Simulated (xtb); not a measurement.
**Property calculation of C$_{3}$H$_{7}$NS (charge +1)**

- system: C$_{3}$H$_{7}$NS, charge +1, multiplicity 2
- method: GFN1-xTB, ALPB solvent acetone (xtb 6.7.1)

The geometry was optimised with GFN2-xTB.

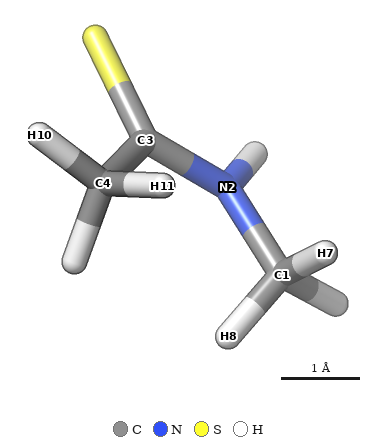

Fig. 1: The structure (stick view, seen at a tilt; atoms are numbered from 1 in the order of the input).

Input file (mol.json)
```
{
 "schema_name": "qcschema_molecule",
 "schema_version": 2,
 "symbols": [
  "C",
  "N",
  "C",
  "C",
  "S",
  "H",
  "H",
  "H",
  "H",
  "H",
  "H",
  "H"
 ],
 "geometry": [
  -2.71549865,
  -0.54669777,
  0.83716757,
  -0.83535343,
  1.41731349,
  0.97668605,
  1.49099391,
  1.32980027,
  -0.02086258,
  2.30125178,
  -1.05340893,
  -1.29346084,
  3.35577565,
  3.80373523,
  0.20320225,
  -4.28640908,
  -0.05994211,
  2.0672092,
  -3.42888916,
  -0.76896735,
  -1.09190265,
  -1.9285033,
  -2.35066812,
  1.45261357,
  -1.32900659,
  3.08458106,
  1.76256645,
  4.19046768,
  -0.81010669,
  -2.05624879,
  1.00903816,
  -1.53549696,
  -2.82355319,
  2.32162303,
  -2.61428492,
  0.05083363
 ],
 "molecular_charge": 1,
 "molecular_multiplicity": 2
}
```

File input.inp
```
$scc
   broydamp=0.6
$end
```

Command:
```bash
xtb mol.json --alpb acetone --input input.inp --vfukui --pop --gfn1 > mol.out
```

The program's output
```
* xtb version 6.7.1
   ID    Z sym.   atoms
    1    6 C      1, 3, 4
    2    7 N      2
    3   16 S      5
    4    1 H      6-12

           -------------------------------------------------
          |                Calculation Setup                |
           -------------------------------------------------

          program call               : xtb mol.json --alpb acetone --input input.inp --vfukui --pop --gfn1
          coordinate file            : mol.json
          omp threads                :                     1

########################################################################
[WARNING] Please study the warnings concerning your input carefully
-1- prog_main_parseArguments: The use of '--gfn1' is discouraged, please use '--gfn 1' next time
########################################################################

           -------------------------------------------------
          |                 G F N 1 - x T B                 |
           -------------------------------------------------

      * Hamiltonian:
        H0-scaling (s, p, d)           1.850000    2.250000    2.000000
        zeta-weighting                 0.000000
      * Dispersion:
        s8                             2.400000
        a1                             0.630000
        a2                             5.000000
        s9                             0.000000
      * Repulsion:
        kExp                           1.500000
        rExp                           1.000000
      * Coulomb:
        alpha                          2.000000
        third order                    atomic
        anisotropic                    false
      * Halogen bond correction:
        rad-scale                      1.300000
        damping                        0.440000

      * Solvation model:               ALPB
        Solvent                        acetone
        Parameter file                 internal GFN1-xTB/ALPB
        Dielectric constant                2.0700E+01
        Reference state                gsolv [1 M gas/solution]
        Free energy shift                  1.3295E-02 Eh       8.3427E+00 kcal/mol
        Temperature                        2.9815E+02 K
        Density                            7.9000E-01 kg/L
        Solvent mass                       5.8080E+01 g/mol
        Interaction kernel             P16
        Born radius scaling (c1)           2.0185E+00
        Born radii integrator          GBOBC
        Born offset                        0.0000E+00 a0       0.0000E+00 AA
        H-bond correction              true
        Ion screening                  false
        Surface tension                    1.0000E-05 Eh       1.5569E+01 dyn/cm
        Grid points                               230 per atom

          ...................................................
          :                      SETUP                      :
          :.................................................:
          :  # basis functions                  40          :
          :  # atomic orbitals                  39          :
          :  # shells                           25          :
          :  # electrons                        29          :
          :  # halogen bonds                     0          :
          :  max. iterations                   250          :
          :  Hamiltonian                  GFN1-xTB          :
          :  restarted?                      false          :
          :  GBSA solvation                   true          :
          :  PC potential                    false          :
          :  electronic temp.          300.0000000     K    :
          :  accuracy                    1.0000000          :
          :  -> integral cutoff          0.2500000E+02      :
          :  -> integral neglect         0.1000000E-07      :
          :  -> SCF convergence          0.1000000E-05 Eh   :
          :  -> wf. convergence          0.2000000E-04 e    :
          :  Broyden damping             0.6000000          :
          :  net charge                          1          :
          :  unpaired electrons                  0          :
          ...................................................

 iter      E             dE          RMSdq      gap      omega  full diag
   1    -16.5340725 -0.165341E+02  0.749E+00    4.13       0.0  T
   2    -15.6460604  0.888012E+00  0.870E+00    1.32       1.0  T
   3    -16.6678844 -0.102182E+01  0.288E+00    4.29       1.0  T
   4    -16.7287811 -0.608966E-01  0.125E+00    3.19       1.0  T
   5    -16.7289464 -0.165326E-03  0.118E+00    3.59       1.0  T
   6    -16.7448619 -0.159155E-01  0.724E-01    3.51       1.0  T
   7    -16.7498313 -0.496940E-02  0.473E-01    3.57       1.0  T
   8    -16.7382500  0.115813E-01  0.918E-01    3.67       1.0  T
   9    -16.7522661 -0.140161E-01  0.293E-01    3.66       1.0  T
  10    -16.7537619 -0.149583E-02  0.809E-02    3.62       1.0  T
  11    -16.7538810 -0.119068E-03  0.827E-03    3.63       3.5  T
  12    -16.7538786  0.240607E-05  0.140E-02    3.63       2.1  T
  13    -16.7538821 -0.359068E-05  0.213E-03    3.63      13.5  T
  14    -16.7538822 -0.355417E-07  0.170E-03    3.63      17.0  T
  15    -16.7538822 -0.526619E-07  0.224E-04    3.63     128.7  T
  16    -16.7538822 -0.915740E-09  0.406E-05    3.63     710.6  T
  17    -16.7538822 -0.305853E-10  0.674E-07    3.63   42812.7  T

   *** convergence criteria satisfied after 17 iterations ***

         #    Occupation            Energy/Eh            Energy/eV
      -------------------------------------------------------------
         1        2.0000           -0.9722761             -26.4570
       ...           ...                  ...                  ...
         9        2.0000           -0.5927196             -16.1287
        10        2.0000           -0.5876555             -15.9909
        11        2.0000           -0.5705638             -15.5258
        12        2.0000           -0.5687472             -15.4764
        13        2.0000           -0.5579830             -15.1835
        14        1.7340           -0.5081545             -13.8276
        15        1.2660           -0.5062264             -13.7751 (HOMO)
        16                         -0.3727486             -10.1430 (LUMO)
        17                         -0.2473894              -6.7318
        18                         -0.1916052              -5.2138
        19                         -0.1735129              -4.7215
        20                         -0.1557407              -4.2379
       ...                                ...                  ...
        39                          0.4134330              11.2501
      -------------------------------------------------------------
                  HL-Gap            0.1334777 Eh            3.6321 eV
             Fermi-level           -0.4733390 Eh          -12.8802 eV

 SCC (total)                   0 d,  0 h,  0 min,  0.008 sec
 SCC setup                      ...        0 min,  0.000 sec (  2.266%)
 Dispersion                     ...        0 min,  0.000 sec (  0.312%)
 classical contributions        ...        0 min,  0.000 sec (  0.111%)
 integral evaluation            ...        0 min,  0.002 sec ( 21.304%)
 iterations                     ...        0 min,  0.003 sec ( 34.313%)
 molecular gradient             ...        0 min,  0.003 sec ( 40.680%)
 printout                       ...        0 min,  0.000 sec (  0.953%)

         :::::::::::::::::::::::::::::::::::::::::::::::::::::
         ::                     SUMMARY                     ::
         :::::::::::::::::::::::::::::::::::::::::::::::::::::
         :: total energy             -16.564727096605 Eh    ::
         :: total w/o Gsasa/hb       -16.551943489885 Eh    ::
         :: gradient norm              0.052722030682 Eh/a0 ::
         :: HOMO-LUMO gap              3.632113894362 eV    ::
         ::.................................................::
         :: SCC energy               -16.753882233067 Eh    ::
         :: -> electrostatic           0.120476672370 Eh    ::
         :: -> Gsolv                  -0.086503966102 Eh    ::
         ::    -> Gelec               -0.073720359382 Eh    ::
         ::    -> Gsasa               -0.019551425662 Eh    ::
         ::    -> Ghb                 -0.006527131735 Eh    ::
         ::    -> Gshift               0.013294950677 Eh    ::
         :: repulsion energy           0.193538277608 Eh    ::
         :: dispersion energy         -0.004383141146 Eh    ::
         :: halogen bond corr.         0.000000000000 Eh    ::
         :: add. restraining           0.000000000000 Eh    ::
         :: total charge               1.000000000000 e     ::
         :::::::::::::::::::::::::::::::::::::::::::::::::::::

Fukui index Calculation

Run single point for reduced species

 iter      E             dE          RMSdq      gap      omega  full diag
   1    -17.1487012 -0.171487E+02  0.226E+00    3.63       0.0  T
   2    -17.1442318  0.446943E-02  0.174E+00    2.17       1.0  T
   3    -17.1786360 -0.344043E-01  0.948E-01    3.16       1.0  T
   4    -17.1851574 -0.652142E-02  0.304E-01    2.87       1.0  T
   5    -17.1855054 -0.347916E-03  0.116E-01    2.83       1.0  T
   6    -17.1855724 -0.670201E-04  0.175E-02    2.80       1.6  T
   7    -17.1855743 -0.195092E-05  0.118E-03    2.80      24.4  T
   8    -17.1855743 -0.583764E-09  0.517E-04    2.80      55.9  T
   9    -17.1855743 -0.948692E-09  0.220E-04    2.80     130.9  T
  10    -17.1855743 -0.375557E-09  0.169E-05    2.80    1710.9  T
  11    -17.1855743 -0.322231E-11  0.368E-06    2.80    7853.6  T
     SCC iter.                  ...        0 min,  0.002 sec
     gradient                   ...        0 min,  0.003 sec

Run single point for oxidized species

 iter      E             dE          RMSdq      gap      omega  full diag
   1    -16.0910613 -0.160911E+02  0.226E+00    0.05       0.0  T
   2    -15.7138410  0.377220E+00  0.559E+00    0.45       1.0  T
   3    -16.1834367 -0.469596E+00  0.910E-01    0.06       1.0  T
   4    -16.0878751  0.955616E-01  0.212E+00    0.17       1.0  T
   5    -16.1380292 -0.501541E-01  0.165E+00    0.17       1.0  T
   6    -16.1855997 -0.475706E-01  0.588E-01    0.02       1.0  T
   7    -16.1928387 -0.723901E-02  0.146E-01    0.03       1.0  T
   8    -16.1916946  0.114416E-02  0.258E-01    0.03       1.0  T
   9    -16.1930390 -0.134437E-02  0.927E-02    0.02       1.0  T
  10    -16.1932116 -0.172615E-03  0.360E-02    0.02       1.0  T
  11    -16.1932229 -0.112883E-04  0.287E-02    0.02       1.0  T
  12    -16.1932421 -0.192232E-04  0.114E-03    0.02      25.2  T
  13    -16.1932421 -0.275996E-07  0.361E-04    0.02      80.0  T
  14    -16.1932421 -0.177460E-08  0.233E-04    0.02     124.1  T
  15    -16.1932421 -0.126317E-08  0.949E-06    0.02    3041.6  T
  16    -16.1932421 -0.199307E-11  0.129E-06    0.02   22352.4  T
     SCC iter.                  ...        0 min,  0.002 sec
     gradient                   ...        0 min,  0.003 sec

Fukui functions:
     #        f(+)     f(-)     f(0)
     1C      -0.023    0.003   -0.010
     2N       0.128    0.145    0.136
     3C       0.069    0.052    0.061
     4C      -0.003    0.006    0.001
     5S       0.385    0.187    0.286
     6H       0.057    0.085    0.071
     7H       0.067    0.141    0.104
     8H       0.056    0.108    0.082
     9H       0.067    0.067    0.067
    10H       0.061    0.067    0.064
    11H       0.067    0.067    0.067
    12H       0.069    0.071    0.070
           -------------------------------------------------
          |                Property Printout                |
           -------------------------------------------------

    * Orbital Energies and Occupations

         #    Occupation            Energy/Eh            Energy/eV
      -------------------------------------------------------------
         1        2.0000           -0.9722761             -26.4570
       ...           ...                  ...                  ...
         3        2.0000           -0.7406754             -20.1548
         4        2.0000           -0.7225921             -19.6627
         5        2.0000           -0.6823158             -18.5668
         6        2.0000           -0.6585796             -17.9209
         7        2.0000           -0.6384561             -17.3733
         8        2.0000           -0.6335531             -17.2399
         9        2.0000           -0.5927196             -16.1287
        10        2.0000           -0.5876555             -15.9909
        11        2.0000           -0.5705638             -15.5258
        12        2.0000           -0.5687472             -15.4764
        13        2.0000           -0.5579830             -15.1835
        14        1.7340           -0.5081545             -13.8276
        15        1.2660           -0.5062264             -13.7751 (HOMO)
        16                         -0.3727486             -10.1430 (LUMO)
        17                         -0.2473894              -6.7318
        18                         -0.1916052              -5.2138
        19                         -0.1735129              -4.7215
        20                         -0.1557407              -4.2379
        21                         -0.1443432              -3.9278
        22                         -0.1427430              -3.8842
        23                         -0.1398337              -3.8051
        24                         -0.1331113              -3.6221
        25                         -0.1123019              -3.0559
        26                         -0.1008515              -2.7443
       ...                                ...                  ...
        39                          0.4134330              11.2501
      -------------------------------------------------------------
                  HL-Gap            0.1334777 Eh            3.6321 eV
             Fermi-level           -0.4733390 Eh          -12.8802 eV

  Mulliken/CM5 charges         n(s)   n(p)   n(d)
     1C     0.02566 -0.06400   1.002  2.972  0.000
     2N    -0.20380 -0.57604   1.453  3.751  0.000
     3C     0.29705  0.37136   1.071  2.632  0.000
     4C    -0.11918 -0.25822   1.034  3.086  0.000
     5S     0.04225  0.02505   1.936  4.023 -0.001
     6H     0.10682  0.16860   0.893  0.000  0.000
     7H     0.10932  0.16983   0.891  0.000  0.000
     8H     0.09836  0.16020   0.902  0.000  0.000
     9H     0.31006  0.50541   0.690  0.000  0.000
    10H     0.10298  0.15763   0.897  0.000  0.000
    11H     0.11353  0.16851   0.886  0.000  0.000
    12H     0.11694  0.17167   0.883  0.000  0.000

Wiberg/Mayer (AO) data.
largest (>0.10) Wiberg bond orders for each atom

 ---------------------------------------------------------------------------
     #   Z sym  total        # sym  WBO       # sym  WBO       # sym  WBO
 ---------------------------------------------------------------------------
     1   6 C    3.881 --     6 H    0.973     8 H    0.959     2 N    0.951
                             7 H    0.942
     2   7 N    3.384 --     3 C    1.421     1 C    0.951     9 H    0.872
     3   6 C    3.906 --     2 N    1.421     5 S    1.394     4 C    1.016
     4   6 C    3.946 --     3 C    1.016    10 H    0.974    11 H    0.942
                            12 H    0.937
     5  16 S    1.617 --     3 C    1.394
     6   1 H    0.987 --     1 C    0.973
     7   1 H    0.967 --     1 C    0.942
     8   1 H    0.978 --     1 C    0.959
     9   1 H    0.908 --     2 N    0.872
    10   1 H    0.991 --     4 C    0.974
    11   1 H    0.984 --     4 C    0.942
    12   1 H    0.984 --     4 C    0.937
 ---------------------------------------------------------------------------

Topologies differ in total number of bonds
Writing topology from bond orders to xtbtopo.mol

 dipole moment from electron density (au)
     X       Y       Z
  -0.2505   0.6620   0.3337  total (Debye):    1.989

           -------------------------------------------------
          | TOTAL ENERGY              -16.564727096605 Eh   |
          | GRADIENT NORM               0.052722030682 Eh/α |
          | HOMO-LUMO GAP               3.632113894362 eV   |
           -------------------------------------------------

------------------------------------------------------------------------
------------------------------------------------------------------------
 total:
 *  cpu-time:     0 d,  0 h,  0 min,  0.028 sec
 * ratio c/w:     1.000 speedup
 SCF:
 *  cpu-time:     0 d,  0 h,  0 min,  0.008 sec
 * ratio c/w:     1.000 speedup
```

Standard error
```
normal termination of xtb
```

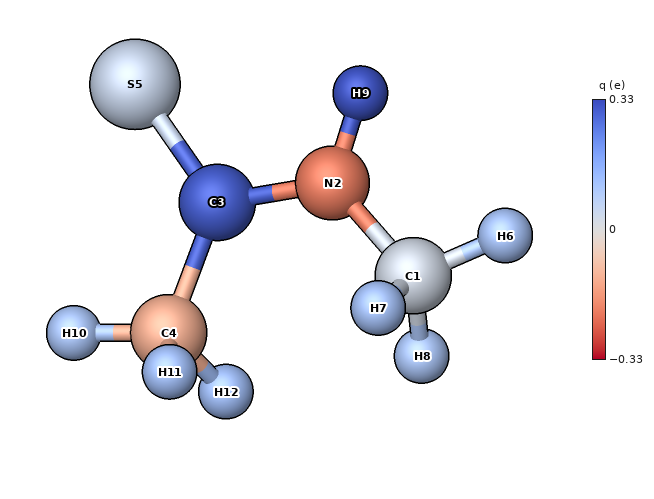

Fig. 2: Mulliken charges, as the colour of each atom (ball-and-stick view, seen at a tilt; atoms are numbered from 1 in the order of the input). By element: C −0.12 to +0.30, N −0.20, S +0.04 and H +0.10 to +0.31 e.

Results in brief

- outcome: converged
- electrons treated: 29
- total energy: −16.564727 hartree
- dispersion energy: −0.004383 hartree
- solvation energy: −0.086504 hartree
- basis functions: 40
- hardware: 1 thread of Intel Xeon (Granite Rapids), 176 GiB of memory available, shared host
- peak memory: 0.07 GiB

Remarks

Settings chosen away from the usual ones: method = gfn1-xtb; task = vfukui; x = {"broyden_damping": 0.6}; geo = {"prev": 1}; partner = cation; sm = ALPB; solvent = acetone.
